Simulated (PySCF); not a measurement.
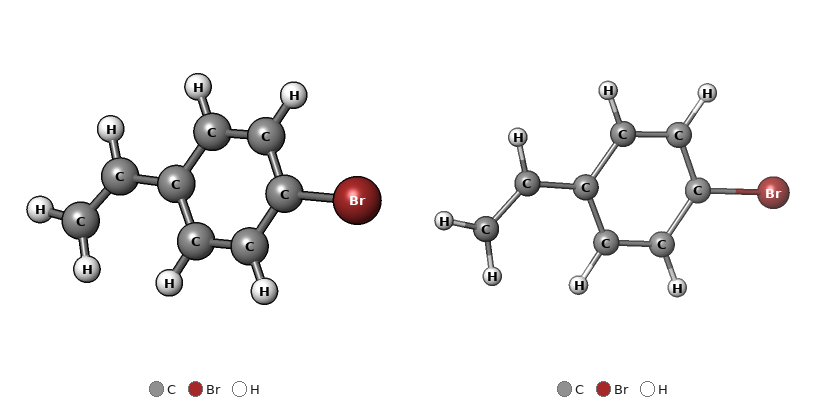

Two views of one molecule.

The geometry was computed by an optimisation with PBE0-D3(BJ)/def2-SVP. No frequency run is at hand to confirm it as a minimum.

Question: Count the atoms of each element.

Answer: C₈H₇Br, 16 atoms: 8 carbon, 7 hydrogen and 1 bromine.

Question: What is its SMILES?

Answer: C=Cc1ccc(Br)cc1

Question: Count the bonded pairs by element.

Answer: 8 C–C, 7 C–H, 1 C–Br.

Question: Give the symmetry (Schoenflies symbol).

Answer: Cs.

More results for the same structure follow; atom numbers are the same in all pictures, views and colours differ.

Shape

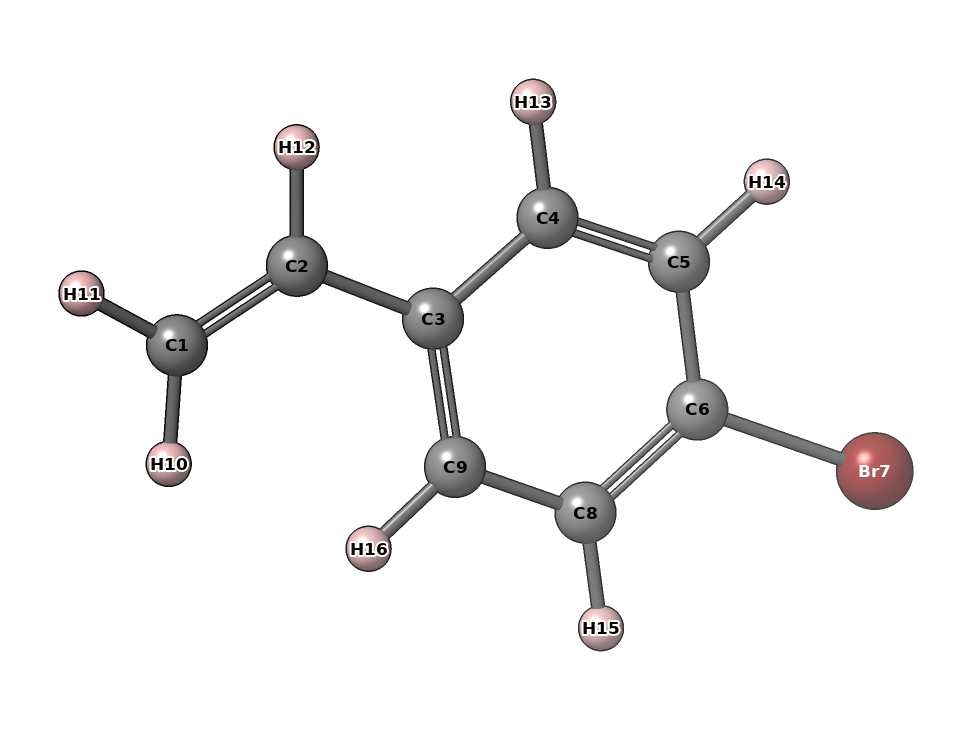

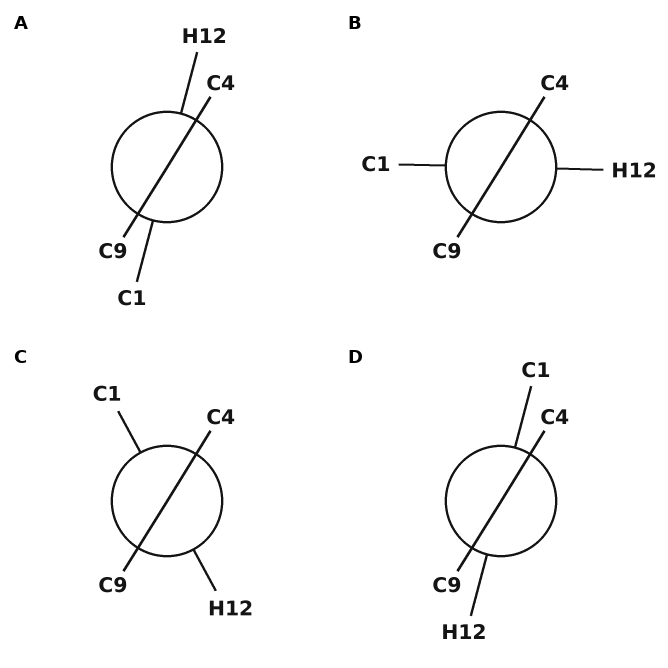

Atoms fade into the background with distance from the viewer. Bonds that would overlap in a projection are set slightly apart. No frequency run is at hand to confirm it as a minimum.

Question: Which Newman projection shows the view along C3–C2, with C3 in front?

Answer: A. The torsion angle C4–C3–C2–C1 is 180°, antiperiplanar (anti).

Charges

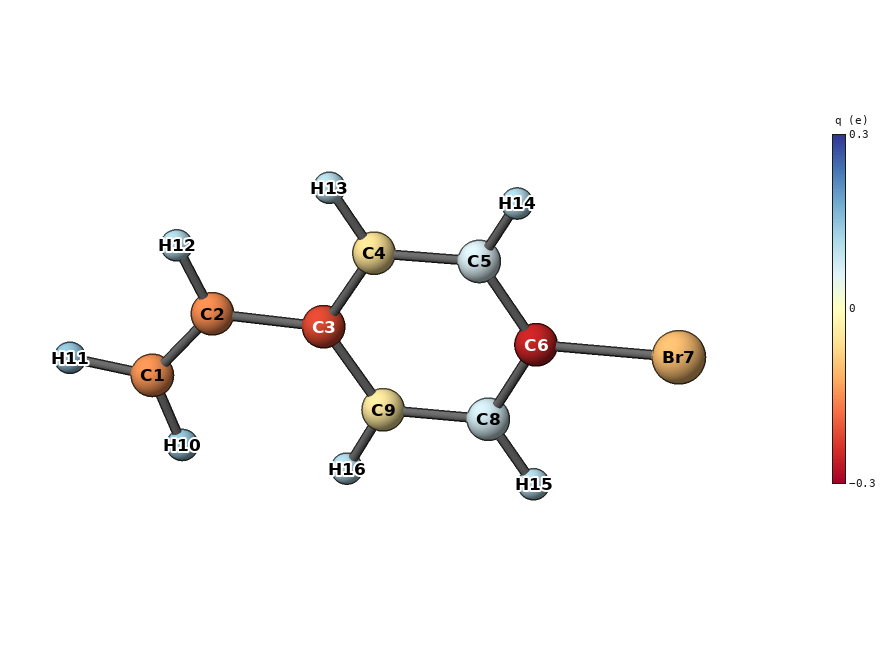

Atoms are coloured by their Mulliken charges. No frequency run is at hand to confirm it as a minimum. Level of theory: PBE0/pcSseg-1 in chloroform (IEF-PCM) (PySCF 2.14.0).

List the Mulliken charges.

```tsv
atom	value (e)
C1	−0.14
C2	−0.15
C3	−0.21
C4	−0.05
C5	0.06
C6	−0.25
Br7	−0.10
C8	0.07
C9	−0.04
H10	0.14
H11	0.14
H12	0.11
H13	0.10
H14	0.11
H15	0.11
H16	0.11
```

Ring current

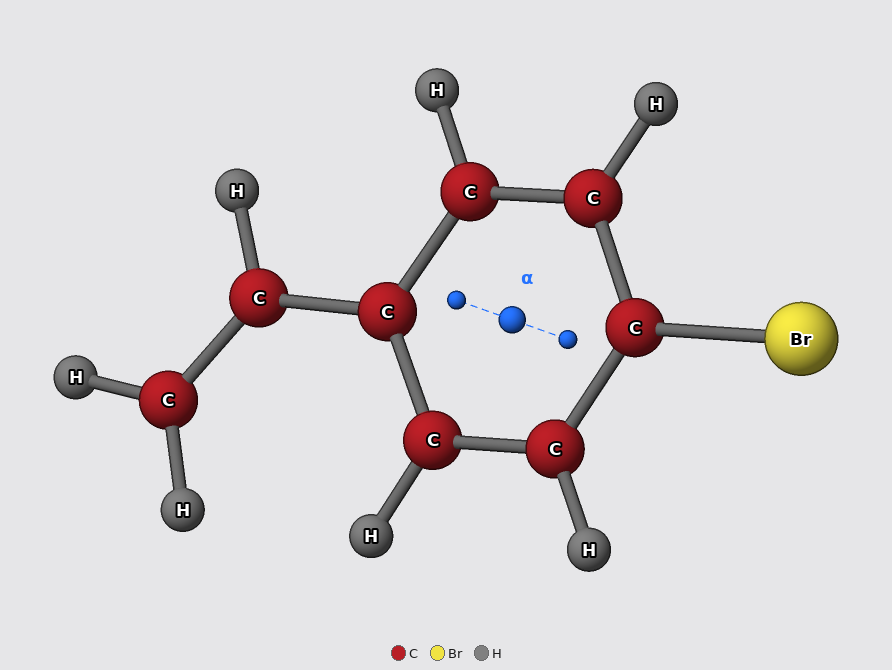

The small points mark where nucleus-independent chemical shifts (NICS) were computed: at the centre of each lettered ring and 1 Å above and below it. No frequency run is at hand to confirm it as a minimum. Method: GIAO PBE0/pcSseg-1 NMR shielding, non-relativistic, IEF-PCM chloroform (PySCF 2.14.0).

Give NICS(0), NICS(1) and the out-of-plane component NICS(1)zz for each ring (means of the two sides).

| ring | members | NICS(0) | NICS(1) | NICS(1)zz |
| --- | --- | --- | --- | --- |
| α | C6 | −7.9 | −10.4 | −24.7 |

Values in ppm.

Question: What do the values say about the ring currents?

Answer: Ring α: diatropic, as in an aromatic ring. NICS is one index among several.

NMR shielding

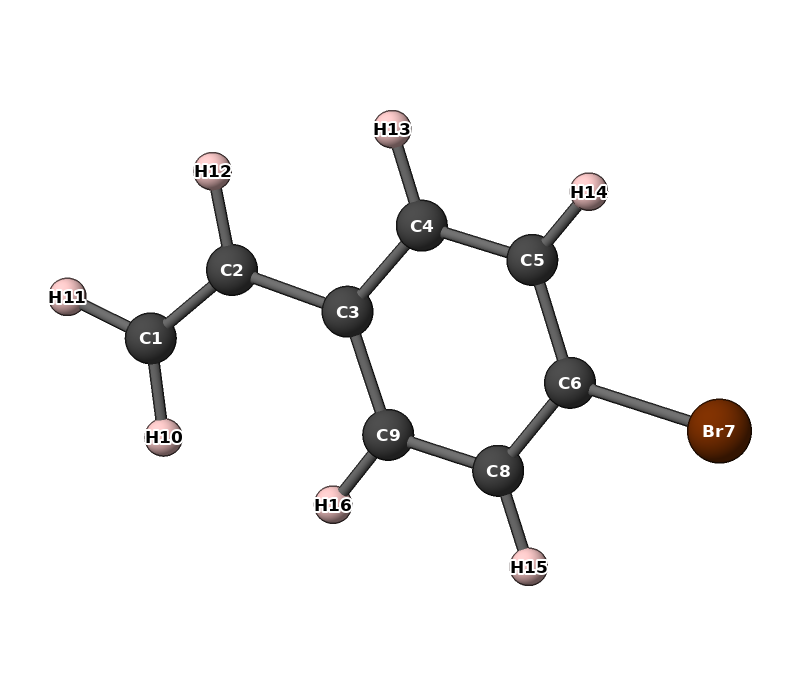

The questions are on isotropic NMR shieldings of the H atoms. No frequency run is at hand to confirm it as a minimum. Level of theory: GIAO PBE0/pcSseg-1 NMR shielding, non-relativistic, IEF-PCM dimethylsulfoxide (PySCF 2.14.0).

List the isotropic NMR shieldings of the H atoms.

```
atom  σ (ppm)
 H10    24.78
 H11    25.37
 H12    24.43
 H13    23.83
 H14    23.53
 H15    23.51
 H16    23.09
```

Mulliken values depend strongly on the basis set and can even reverse the polarity of a bond.

Wall-clock times with 16 atoms in the input: PBE0/pcSseg-1 NMR shielding (2 runs), 59 s each; PBE0-D3(BJ)/def2-SVP geometry optimisation, 1.9 min. They ran on one thread (processor not recorded). This isn't a like-for-like benchmark.
